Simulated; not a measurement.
**Single-point calculation of GdPd**

- system: GdPd (Cmcm, 4 atoms in the cell)
- method: DFT, PBE, plane waves, PAW, Ueff = 6 eV on Gd f

The structure was built on a prototype by a generator; it need not be a known phase. The run did not end well. Figures and captions count atoms from 1; the log counts them from 0 in places.

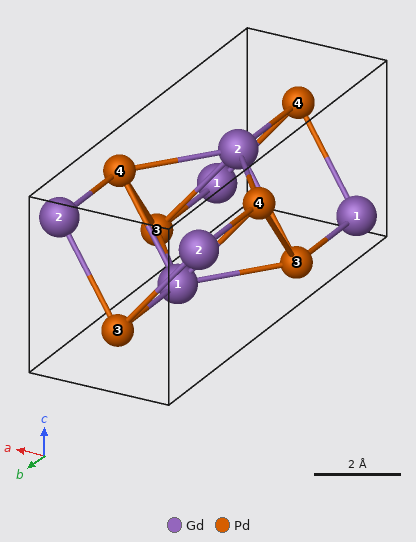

The structure (ball-and-stick view of the cell 2 times as large as that of the calculation, set on its symmetry axes, seen at an oblique angle; atoms are numbered from 1 in the order of the input). An atom can appear more than once, as a periodic image.

## Input file
```yaml
crystal:
  lattice:
    - [1.861799618807, -5.296015640041, 1.467851261091e-32]
    - [1.861799618807, 5.296015640041, -1.494314429202e-32]
    - [-2.607575486392e-34, -1.104545290278e-32, 4.54503600933]
  atoms:
    - { symbol: Gd, position: [0.8612808344064, 0.1387191655936, 0.25], spin: 7.0 }
    - { symbol: Gd, position: [0.1387191655936, 0.8612808344064, 0.75], spin: 7.0 }
    - { symbol: Pd, position: [0.58576253987, 0.41423746013, 0.25] }
    - { symbol: Pd, position: [0.41423746013, 0.58576253987, 0.75] }
  symmetry: { detect: false }
basis:
  ecutwfc: 420
  ecutrho_ratio: 4
kpoints:
  mp_grid: { grid: [8, 8, 8] }
hamiltonian:
  xc: pbe
  hubbard: { sites: [{ species: Gd, l: f, u_eff: 6.0 }] }
scf:
  occupations: { method: methfessel_paxton, width: 0.05 }
output:
  forces: true
  stress: true
  write_density: true
  write_potential: true
  elf: true
  volumetric_format: npy
magnetization:
  spin_polarized: true
accuracy: high
```

Machine: 4 threads of Arm Neoverse V1, 24 GiB of memory available, shared host.

Launch command:
```bash
dft run input.yaml --threads 4 --pin off --max-ram 6144MiB --backend cpu --events-out ev --progress --plain --runs-dir out
```

## Output
```
Gd: projections on atomic orbitals take those of the free atom [Kr 4d10] 4f7 5s2 5p6 5d1 6s2, of charge +0.00 (hamiltonian.pseudopotentials.projection_atoms); the dataset's partial waves leave at most 2.5e-4 of an orbital's norm unspanned inside its sphere
Pd: projections on atomic orbitals take those of the free atom [Ar 3d10] 4s2 4p6 4d10, of charge +0.00 (hamiltonian.pseudopotentials.projection_atoms); the dataset's partial waves leave at most 1.0e-5 of an orbital's norm unspanned inside its sphere
Engine: dft, aarch64-unknown-linux-gnu
Pseudopotentials: kind: paw
Pseudopotential: Gd, paw, valence charge 18, recommended cutoff 420 eV (normal), Gd.paw
Pseudopotential: Pd, paw, valence charge 18, recommended cutoff 420 eV (normal), Pd.paw
Functional definition: PBE
  parameter kappa = 0.804
  parameter beta = 0.06672455060314922
  exchange = pbe_x(kappa = kappa, mu = beta*pi^2/3)
  correlation = pbe_c(beta = beta)
Crystal: 4 atoms, lattice volume = 89.629 Å³
Basis set: ecut = 420 eV, 1745 PW (Γ), exchange–correlation on 90×90×72 points (8 copies of the dense FFT grid, shifted against one another)
Bands: 52, of which v1, the nominal top of the filled ones, is band 36 counted from 1 (35 counted from 0)
Symmetry: 1 space group operations
k-points: 260 of 512 (time reversal used)
Non-local potential: Gd, projectors of the file, l = 0: 3, l = 1: 2, l = 2: 2, l = 3: 3
Non-local potential: Pd, projectors of the file, l = 0: 2, l = 1: 2, l = 2: 2, l = 3: 1
PAW form: soft (Blöchl's): semilocal exchange-correlation on the pseudo side does not see the compensation charge
PAW one-centre angular grid: Gd, 590 points (default); XC on 64 Gauss nodes
PAW one-centre angular grid: Pd, 590 points (default); XC on 64 Gauss nodes
Initial density: superposition of atomic densities (chi_scale 0.1, normalization cell, long waves kept (reshape's long-wave potential 0.00 eV rms))
Initial wavefunctions: pseudopotential atomic-orbital guess
Functional: x = pbe(κ = 0.804, μ = 0.2195149727645171), c = pbe(β = 0.06672455060314922)
SCF iter   1: F=—  HF=-32651.608280 eV  |F-HF|=—  |Δ(HF+E_count)|=         —  Δρ=2.78e-1 (↑2.78e-1 ↓2.56e-1)  dr2=5.05e2  dr2_m=3.47e-1  M=13.746 μB ∫|m|=14.923 μB  β_m=0.30  ethr=3.10e-3  ⟨swp⟩=5.4  Hψ=85020  notcnv=0  defer=768
preconditioner: auto → Kerker (q_TF=auto, 2.631 Å⁻¹)  [metal: Δε(μ)=0.003 eV  Ē_g=10.225 eV  σ=0.050 eV  W_gap=0.04  n_scr=26 (ndim 8)  ℏωp=28.3 eV  f_vac=0.000  D(μ)=8.07/eV (n_scr^D=100)]
spin=Collinear: Kerker preconditioning applied to the charge; magnetization (m = ρ↑ − ρ↓) channel mixes plain (no charge-response kernel on spin).
SCF iter   2: F=—  HF=-32612.882325 eV  |F-HF|=—  |Δ(HF+E_count)|=    3.87e1  Δρ=5.63e-2 (↑4.81e-2 ↓5.63e-2)  dr2=6.52e0  dr2_m=4.27e-1  M=14.303 μB ∫|m|=14.312 μB  β_m=0.28  ethr=3.10e-3  ⟨swp⟩=3.0  Hψ=72574  notcnv=0
Error: SIGTERM received: cancelled by the caller after 2 completed SCF iterations
```

## Outcome

```csv
quantity,value
outcome,stopped at the time limit
space group (tolerance 0.01 Å),Cmcm (63)
wall time,34 s (CPU time 1.9 min)
peak memory,2.1 GiB
```

Settings chosen away from the usual ones: crystal.symmetry = {"detect": false}, accuracy = "high", scf.occupations.method = "methfessel_paxton", scf.occupations.width = 0.05. The run was cut off by its time limit, so the output is incomplete. The program warns: cancelled by the caller after 2 completed SCF iterations.
